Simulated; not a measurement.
**Run report: CH4Ge, molecular dynamics (part 1 of 4)**

The run: molecular dynamics of CH4Ge. Method and program: UKS PBE-D4/def2-SVP.

It belongs to a series of runs on one base structure; here: dynamics from the start.

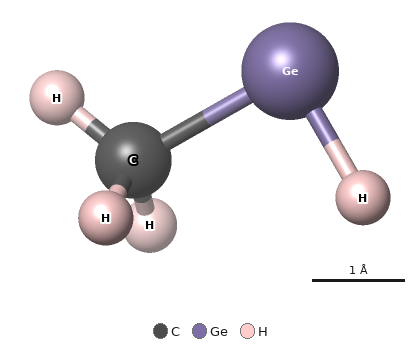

Figure 1. The structure as given in the input (ball-and-stick view, seen at a tilt). Sticks mark near contacts. Bond lengths as drawn: C–Ge 2.01 Å, C–H 1.11 Å and Ge–H 1.62 Å.

Input:
```yaml
crystal:
  periodic: [false, false, false]
  atoms:
    - { symbol: C, position_ang: [-0.067726, -0.414559, -0.39427] }
    - { symbol: Ge, position_ang: [0.8531, 0.242859, 1.266245] }
    - { symbol: H, position_ang: [-1.16776, -0.423702, -0.225749] }
    - { symbol: H, position_ang: [0.262751, -1.424665, -0.70331] }
    - { symbol: H, position_ang: [0.104238, 0.301767, -1.227953] }
    - { symbol: H, position_ang: [0.057496, 1.654301, 1.238737] }
magnetization:
  spin_polarized: true
basis:
  gaussian: { orbitals: def2-SVP }
hamiltonian:
  xc: pbe
  dispersion: d4
md:
  timestep: 0.5
  n_steps: 150
  ensemble: nve
  temperature: 300.0
  initial_velocities: maxwell_boltzmann
  seed: 924961
```

Launched with:
```bash
dft run input.yaml --threads 1 --pin off --max-ram 2048MiB --backend cpu --events-out ev --progress --plain --runs-dir out
```

What the program printed:
```
Engine: dft, aarch64-unknown-linux-gnu
Functional definition: PBE
  parameter kappa = 0.804
  parameter beta = 0.06672455060314922
  exchange = pbe_x(kappa = kappa, mu = beta*pi^2/3)
  correlation = pbe_c(beta = beta)
741 factors; their error is unknown
mean field evaluation 1: about -57593.3762 eV, gradient 4.0e1 eV
mean field evaluation 2: about -57567.3285 eV, gradient 7.0e1 eV
mean field evaluation 4: about -57601.0046 eV, gradient 2.7e0 eV
mean field evaluation 8: about -57601.0623 eV, gradient 4.2e-2 eV
mean field evaluation 16: about -57601.0171 eV, gradient 1.1e-5 eV
mean field -57601.01705821 eV, -2116.7983335176 hartree, gradient 1.1e-5 eV, S^2 0.000000; 1 other end points of the search recorded, 0 dependent functions left out
the calculation of the forces begins
reference -57601.01708717 eV, -2116.7983345820 hartree; 21, 21 occupied and 45, 45 virtual orbitals, 741 factors
md step     0: t =     0.00 fs  T =   300.0 K  F+E_penalty+E_count = -57601.09808695 eV  E_kin = 0.155112 eV  conserved = -57600.94297495 eV  (38 SCF iters)
these checks for a lower state are left out or cut short: starts, cluster_reference, orbital_swaps, neighbouring_geometries, increment
741 factors; their error is unknown
mean field -57601.01385925 eV, -2116.7982159579 hartree, gradient 1.2e-5 eV, S^2 0.000000; 0 other end points of the search recorded, 0 dependent functions left out
the calculation of the forces begins
reference -57601.01388824 eV, -2116.7982170234 hartree; 21, 21 occupied and 45, 45 virtual orbitals, 741 factors
md step     1: t =     0.50 fs  T =   293.9 K  F+E_penalty+E_count = -57601.09486130 eV  E_kin = 0.151944 eV  conserved = -57600.94291704 eV  (31 SCF iters)
[... from here on the SCF iterations and repeated set-up lines of each step are left out, up to the last step ...]
md step     2: t =     1.00 fs  T =   277.0 K  F+E_penalty+E_count = -57601.08599662 eV  E_kin = 0.143203 eV  conserved = -57600.94279351 eV  (31 SCF iters)
md step     3: t =     1.50 fs  T =   252.9 K  F+E_penalty+E_count = -57601.07337407 eV  E_kin = 0.130734 eV  conserved = -57600.94264003 eV  (31 SCF iters)
md step     4: t =     2.00 fs  T =   226.0 K  F+E_penalty+E_count = -57601.05936441 eV  E_kin = 0.116867 eV  conserved = -57600.94249694 eV  (32 SCF iters)
md step     5: t =     2.50 fs  T =   200.7 K  F+E_penalty+E_count = -57601.04619057 eV  E_kin = 0.103792 eV  conserved = -57600.94239850 eV  (32 SCF iters)
md step     6: t =     3.00 fs  T =   179.9 K  F+E_penalty+E_count = -57601.03539268 eV  E_kin = 0.093031 eV  conserved = -57600.94236148 eV  (32 SCF iters)
md step     7: t =     3.50 fs  T =   164.7 K  F+E_penalty+E_count = -57601.02756026 eV  E_kin = 0.085179 eV  conserved = -57600.94238176 eV  (31 SCF iters)
md step     8: t =     4.00 fs  T =   154.6 K  F+E_penalty+E_count = -57601.02238715 eV  E_kin = 0.079948 eV  conserved = -57600.94243870 eV  (32 SCF iters)
md step     9: t =     4.50 fs  T =   147.9 K  F+E_penalty+E_count = -57601.01898590 eV  E_kin = 0.076481 eV  conserved = -57600.94250481 eV  (31 SCF iters)
md step    10: t =     5.00 fs  T =   142.7 K  F+E_penalty+E_count = -57601.01631861 eV  E_kin = 0.073764 eV  conserved = -57600.94255475 eV  (32 SCF iters)
md step    11: t =     5.50 fs  T =   137.4 K  F+E_penalty+E_count = -57601.01359798 eV  E_kin = 0.071026 eV  conserved = -57600.94257169 eV  (32 SCF iters)
md step    12: t =     6.00 fs  T =   131.5 K  F+E_penalty+E_count = -57601.01055648 eV  E_kin = 0.068006 eV  conserved = -57600.94255042 eV  (31 SCF iters)
md step    13: t =     6.50 fs  T =   125.8 K  F+E_penalty+E_count = -57601.00753213 eV  E_kin = 0.065034 eV  conserved = -57600.94249767 eV  (31 SCF iters)
md step    14: t =     7.00 fs  T =   121.7 K  F+E_penalty+E_count = -57601.00535712 eV  E_kin = 0.062925 eV  conserved = -57600.94243229 eV  (32 SCF iters)
md step    15: t =     7.50 fs  T =   121.2 K  F+E_penalty+E_count = -57601.00505921 eV  E_kin = 0.062678 eV  conserved = -57600.94238108 eV  (32 SCF iters)
md step    16: t =     8.00 fs  T =   125.8 K  F+E_penalty+E_count = -57601.00743849 eV  E_kin = 0.065067 eV  conserved = -57600.94237147 eV  (31 SCF iters)
md step    17: t =     8.50 fs  T =   135.8 K  F+E_penalty+E_count = -57601.01264227 eV  E_kin = 0.070222 eV  conserved = -57600.94242026 eV  (31 SCF iters)
md step    18: t =     9.00 fs  T =   149.7 K  F+E_penalty+E_count = -57601.01990856 eV  E_kin = 0.077384 eV  conserved = -57600.94252500 eV  (31 SCF iters)
md step    19: t =     9.50 fs  T =   164.3 K  F+E_penalty+E_count = -57601.02761494 eV  E_kin = 0.084954 eV  conserved = -57600.94266064 eV  (32 SCF iters)
md step    20: t =    10.00 fs  T =   175.8 K  F+E_penalty+E_count = -57601.03366616 eV  E_kin = 0.090878 eV  conserved = -57600.94278821 eV  (31 SCF iters)
md step    21: t =    10.50 fs  T =   180.3 K  F+E_penalty+E_count = -57601.03610109 eV  E_kin = 0.093234 eV  conserved = -57600.94286719 eV  (32 SCF iters)
md step    22: t =    11.00 fs  T =   175.7 K  F+E_penalty+E_count = -57601.03371403 eV  E_kin = 0.090842 eV  conserved = -57600.94287175 eV  (31 SCF iters)
md step    23: t =    11.50 fs  T =   161.8 K  F+E_penalty+E_count = -57601.02646409 eV  E_kin = 0.083667 eV  conserved = -57600.94279733 eV  (40 SCF iters)
md step    24: t =    12.00 fs  T =   140.9 K  F+E_penalty+E_count = -57601.01553837 eV  E_kin = 0.072874 eV  conserved = -57600.94266406 eV  (31 SCF iters)
md step    25: t =    12.50 fs  T =   117.1 K  F+E_penalty+E_count = -57601.00303721 eV  E_kin = 0.060527 eV  conserved = -57600.94250991 eV  (31 SCF iters)
md step    26: t =    13.00 fs  T =    94.8 K  F+E_penalty+E_count = -57600.99138263 eV  E_kin = 0.049005 eV  conserved = -57600.94237793 eV  (31 SCF iters)
md step    27: t =    13.50 fs  T =    78.0 K  F+E_penalty+E_count = -57600.98264584 eV  E_kin = 0.040343 eV  conserved = -57600.94230296 eV  (25 SCF iters)
md step    28: t =    14.00 fs  T =    69.1 K  F+E_penalty+E_count = -57600.97801234 eV  E_kin = 0.035713 eV  conserved = -57600.94229918 eV  (25 SCF iters)
md step    29: t =    14.50 fs  T =    68.1 K  F+E_penalty+E_count = -57600.97755462 eV  E_kin = 0.035196 eV  conserved = -57600.94235879 eV  (25 SCF iters)
md step    30: t =    15.00 fs  T =    73.3 K  F+E_penalty+E_count = -57600.98034778 eV  E_kin = 0.037890 eV  conserved = -57600.94245739 eV  (25 SCF iters)
md step    31: t =    15.50 fs  T =    81.8 K  F+E_penalty+E_count = -57600.98484626 eV  E_kin = 0.042282 eV  conserved = -57600.94256436 eV  (31 SCF iters)
md step    32: t =    16.00 fs  T =    90.4 K  F+E_penalty+E_count = -57600.98936971 eV  E_kin = 0.046720 eV  conserved = -57600.94265017 eV  (32 SCF iters)
md step    33: t =    16.50 fs  T =    96.4 K  F+E_penalty+E_count = -57600.99256287 eV  E_kin = 0.049868 eV  conserved = -57600.94269438 eV  (31 SCF iters)
md step    34: t =    17.00 fs  T =    98.7 K  F+E_penalty+E_count = -57600.99372434 eV  E_kin = 0.051037 eV  conserved = -57600.94268773 eV  (31 SCF iters)
md step    35: t =    17.50 fs  T =    97.3 K  F+E_penalty+E_count = -57600.99295113 eV  E_kin = 0.050317 eV  conserved = -57600.94263439 eV  (32 SCF iters)
md step    36: t =    18.00 fs  T =    93.8 K  F+E_penalty+E_count = -57600.99106557 eV  E_kin = 0.048512 eV  conserved = -57600.94255336 eV  (31 SCF iters)
md step    37: t =    18.50 fs  T =    90.6 K  F+E_penalty+E_count = -57600.98931953 eV  E_kin = 0.046847 eV  conserved = -57600.94247254 eV  (31 SCF iters)
md step    38: t =    19.00 fs  T =    90.0 K  F+E_penalty+E_count = -57600.98894420 eV  E_kin = 0.046521 eV  conserved = -57600.94242340 eV  (31 SCF iters)
md step    39: t =    19.50 fs  T =    93.3 K  F+E_penalty+E_count = -57600.99067233 eV  E_kin = 0.048246 eV  conserved = -57600.94242621 eV  (31 SCF iters)
md step    40: t =    20.00 fs  T =   100.5 K  F+E_penalty+E_count = -57600.99443036 eV  E_kin = 0.051949 eV  conserved = -57600.94248135 eV  (31 SCF iters)
md step    41: t =    20.50 fs  T =   109.8 K  F+E_penalty+E_count = -57600.99934377 eV  E_kin = 0.056777 eV  conserved = -57600.94256633 eV  (31 SCF iters)
md step    42: t =    21.00 fs  T =   118.8 K  F+E_penalty+E_count = -57601.00408266 eV  E_kin = 0.061437 eV  conserved = -57600.94264589 eV  (32 SCF iters)
md step    43: t =    21.50 fs  T =   125.2 K  F+E_penalty+E_count = -57601.00740760 eV  E_kin = 0.064721 eV  conserved = -57600.94268628 eV  (31 SCF iters)
md step    44: t =    22.00 fs  T =   127.7 K  F+E_penalty+E_count = -57601.00868968 eV  E_kin = 0.066020 eV  conserved = -57600.94266954 eV  (31 SCF iters)
md step    45: t =    22.50 fs  T =   126.8 K  F+E_penalty+E_count = -57601.00818674 eV  E_kin = 0.065586 eV  conserved = -57600.94260064 eV  (31 SCF iters)
md step    46: t =    23.00 fs  T =   124.7 K  F+E_penalty+E_count = -57601.00696571 eV  E_kin = 0.064460 eV  conserved = -57600.94250536 eV  (31 SCF iters)
md step    47: t =    23.50 fs  T =   123.9 K  F+E_penalty+E_count = -57601.00650507 eV  E_kin = 0.064086 eV  conserved = -57600.94241950 eV  (31 SCF iters)
md step    48: t =    24.00 fs  T =   127.2 K  F+E_penalty+E_count = -57601.00814093 eV  E_kin = 0.065766 eV  conserved = -57600.94237453 eV  (25 SCF iters)
md step    49: t =    24.50 fs  T =   135.8 K  F+E_penalty+E_count = -57601.01257784 eV  E_kin = 0.070192 eV  conserved = -57600.94238562 eV  (25 SCF iters)
md step    50: t =    25.00 fs  T =   149.3 K  F+E_penalty+E_count = -57601.01964823 eV  E_kin = 0.077201 eV  conserved = -57600.94244769 eV  (36 SCF iters)
md step    51: t =    25.50 fs  T =   166.0 K  F+E_penalty+E_count = -57601.02838342 eV  E_kin = 0.085843 eV  conserved = -57600.94254040 eV  (31 SCF iters)
md step    52: t =    26.00 fs  T =   183.1 K  F+E_penalty+E_count = -57601.03732435 eV  E_kin = 0.094687 eV  conserved = -57600.94263785 eV  (31 SCF iters)
md step    53: t =    26.50 fs  T =   197.7 K  F+E_penalty+E_count = -57601.04492580 eV  E_kin = 0.102208 eV  conserved = -57600.94271788 eV  (31 SCF iters)
md step    54: t =    27.00 fs  T =   207.2 K  F+E_penalty+E_count = -57601.04991671 eV  E_kin = 0.107152 eV  conserved = -57600.94276512 eV  (31 SCF iters)
md step    55: t =    27.50 fs  T =   210.4 K  F+E_penalty+E_count = -57601.05155053 eV  E_kin = 0.108778 eV  conserved = -57600.94277262 eV  (31 SCF iters)
md step    56: t =    28.00 fs  T =   206.9 K  F+E_penalty+E_count = -57601.04972938 eV  E_kin = 0.106990 eV  conserved = -57600.94273897 eV  (31 SCF iters)
md step    57: t =    28.50 fs  T =   198.0 K  F+E_penalty+E_count = -57601.04501941 eV  E_kin = 0.102349 eV  conserved = -57600.94267011 eV  (31 SCF iters)
md step    58: t =    29.00 fs  T =   185.6 K  F+E_penalty+E_count = -57601.03855032 eV  E_kin = 0.095971 eV  conserved = -57600.94257884 eV  (31 SCF iters)
md step    59: t =    29.50 fs  T =   172.7 K  F+E_penalty+E_count = -57601.03179661 eV  E_kin = 0.089310 eV  conserved = -57600.94248642 eV  (31 SCF iters)
md step    60: t =    30.00 fs  T =   162.1 K  F+E_penalty+E_count = -57601.02624536 eV  E_kin = 0.083829 eV  conserved = -57600.94241587 eV  (31 SCF iters)
md step    61: t =    30.50 fs  T =   156.0 K  F+E_penalty+E_count = -57601.02302877 eV  E_kin = 0.080643 eV  conserved = -57600.94238581 eV  (31 SCF iters)
md step    62: t =    31.00 fs  T =   155.2 K  F+E_penalty+E_count = -57601.02263790 eV  E_kin = 0.080236 eV  conserved = -57600.94240168 eV  (31 SCF iters)
md step    63: t =    31.50 fs  T =   159.4 K  F+E_penalty+E_count = -57601.02484358 eV  E_kin = 0.082392 eV  conserved = -57600.94245199 eV  (31 SCF iters)
md step    64: t =    32.00 fs  T =   167.0 K  F+E_penalty+E_count = -57601.02887508 eV  E_kin = 0.086362 eV  conserved = -57600.94251338 eV  (31 SCF iters)
md step    65: t =    32.50 fs  T =   176.4 K  F+E_penalty+E_count = -57601.03378526 eV  E_kin = 0.091225 eV  conserved = -57600.94256030 eV  (31 SCF iters)
md step    66: t =    33.00 fs  T =   186.2 K  F+E_penalty+E_count = -57601.03884231 eV  E_kin = 0.096265 eV  conserved = -57600.94257723 eV  (31 SCF iters)
md step    67: t =    33.50 fs  T =   195.7 K  F+E_penalty+E_count = -57601.04376700 eV  E_kin = 0.101201 eV  conserved = -57600.94256572 eV  (31 SCF iters)
md step    68: t =    34.00 fs  T =   205.3 K  F+E_penalty+E_count = -57601.04870998 eV  E_kin = 0.106167 eV  conserved = -57600.94254319 eV  (31 SCF iters)
md step    69: t =    34.50 fs  T =   215.6 K  F+E_penalty+E_count = -57601.05398920 eV  E_kin = 0.111456 eV  conserved = -57600.94253296 eV  (31 SCF iters)
md step    70: t =    35.00 fs  T =   226.6 K  F+E_penalty+E_count = -57601.05973049 eV  E_kin = 0.117178 eV  conserved = -57600.94255286 eV  (31 SCF iters)
md step    71: t =    35.50 fs  T =   237.9 K  F+E_penalty+E_count = -57601.06559655 eV  E_kin = 0.122991 eV  conserved = -57600.94260560 eV  (31 SCF iters)
md step    72: t =    36.00 fs  T =   247.7 K  F+E_penalty+E_count = -57601.07074238 eV  E_kin = 0.128064 eV  conserved = -57600.94267834 eV  (31 SCF iters)
md step    73: t =    36.50 fs  T =   253.9 K  F+E_penalty+E_count = -57601.07400865 eV  E_kin = 0.131258 eV  conserved = -57600.94275022 eV  (32 SCF iters)
md step    74: t =    37.00 fs  T =   254.2 K  F+E_penalty+E_count = -57601.07424827 eV  E_kin = 0.131448 eV  conserved = -57600.94279990 eV  (39 SCF iters)
md step    75: t =    37.50 fs  T =   247.2 K  F+E_penalty+E_count = -57601.07065234 eV  E_kin = 0.127838 eV  conserved = -57600.94281458 eV  (32 SCF iters)
md step    76: t =    38.00 fs  T =   232.4 K  F+E_penalty+E_count = -57601.06296647 eV  E_kin = 0.120177 eV  conserved = -57600.94278926 eV  (31 SCF iters)
md step    77: t =    38.50 fs  T =   210.5 K  F+E_penalty+E_count = -57601.05157786 eV  E_kin = 0.108851 eV  conserved = -57600.94272637 eV  (31 SCF iters)
md step    78: t =    39.00 fs  T =   183.5 K  F+E_penalty+E_count = -57601.03748554 eV  E_kin = 0.094852 eV  conserved = -57600.94263315 eV  (32 SCF iters)
md step    79: t =    39.50 fs  T =   154.1 K  F+E_penalty+E_count = -57601.02217881 eV  E_kin = 0.079656 eV  conserved = -57600.94252232 eV  (32 SCF iters)
md step    80: t =    40.00 fs  T =   125.7 K  F+E_penalty+E_count = -57601.00742358 eV  E_kin = 0.065011 eV  conserved = -57600.94241305 eV  (32 SCF iters)
md step    81: t =    40.50 fs  T =   101.8 K  F+E_penalty+E_count = -57600.99495318 eV  E_kin = 0.052624 eV  conserved = -57600.94232934 eV  (31 SCF iters)
md step    82: t =    41.00 fs  T =    84.7 K  F+E_penalty+E_count = -57600.98609328 eV  E_kin = 0.043801 eV  conserved = -57600.94229234 eV  (24 SCF iters)
md step    83: t =    41.50 fs  T =    75.6 K  F+E_penalty+E_count = -57600.98142275 eV  E_kin = 0.039109 eV  conserved = -57600.94231419 eV  (25 SCF iters)
md step    84: t =    42.00 fs  T =    73.9 K  F+E_penalty+E_count = -57600.98060156 eV  E_kin = 0.038214 eV  conserved = -57600.94238780 eV  (24 SCF iters)
md step    85: t =    42.50 fs  T =    77.4 K  F+E_penalty+E_count = -57600.98249044 eV  E_kin = 0.040004 eV  conserved = -57600.94248669 eV  (31 SCF iters)
md step    86: t =    43.00 fs  T =    83.1 K  F+E_penalty+E_count = -57600.98556491 eV  E_kin = 0.042991 eV  conserved = -57600.94257402 eV  (31 SCF iters)
md step    87: t =    43.50 fs  T =    88.7 K  F+E_penalty+E_count = -57600.98848310 eV  E_kin = 0.045865 eV  conserved = -57600.94261805 eV  (32 SCF iters)
md step    88: t =    44.00 fs  T =    92.8 K  F+E_penalty+E_count = -57600.99056865 eV  E_kin = 0.047961 eV  conserved = -57600.94260719 eV  (32 SCF iters)
md step    89: t =    44.50 fs  T =    95.6 K  F+E_penalty+E_count = -57600.99198435 eV  E_kin = 0.049428 eV  conserved = -57600.94255654 eV  (32 SCF iters)
md step    90: t =    45.00 fs  T =    98.6 K  F+E_penalty+E_count = -57600.99350329 eV  E_kin = 0.051003 eV  conserved = -57600.94250054 eV  (32 SCF iters)
md step    91: t =    45.50 fs  T =   103.5 K  F+E_penalty+E_count = -57600.99598321 eV  E_kin = 0.053507 eV  conserved = -57600.94247598 eV  (32 SCF iters)
md step    92: t =    46.00 fs  T =   110.8 K  F+E_penalty+E_count = -57600.99980425 eV  E_kin = 0.057300 eV  conserved = -57600.94250384 eV  (31 SCF iters)
md step    93: t =    46.50 fs  T =   119.9 K  F+E_penalty+E_count = -57601.00455196 eV  E_kin = 0.061974 eV  conserved = -57600.94257820 eV  (32 SCF iters)
md step    94: t =    47.00 fs  T =   128.5 K  F+E_penalty+E_count = -57601.00909861 eV  E_kin = 0.066427 eV  conserved = -57600.94267187 eV  (31 SCF iters)
md step    95: t =    47.50 fs  T =   134.0 K  F+E_penalty+E_count = -57601.01201520 eV  E_kin = 0.069266 eV  conserved = -57600.94274955 eV  (31 SCF iters)
md step    96: t =    48.00 fs  T =   134.1 K  F+E_penalty+E_count = -57601.01210584 eV  E_kin = 0.069321 eV  conserved = -57600.94278504 eV  (32 SCF iters)
```

The PBE-D4/def2-SVP dynamics run behind this (6 atoms in its input) needed 5.1 min (wall time) on one thread of Arm Neoverse V1, with a peak memory of 0.12 GiB. The host was shared, so the time is rough. The program was a development build.
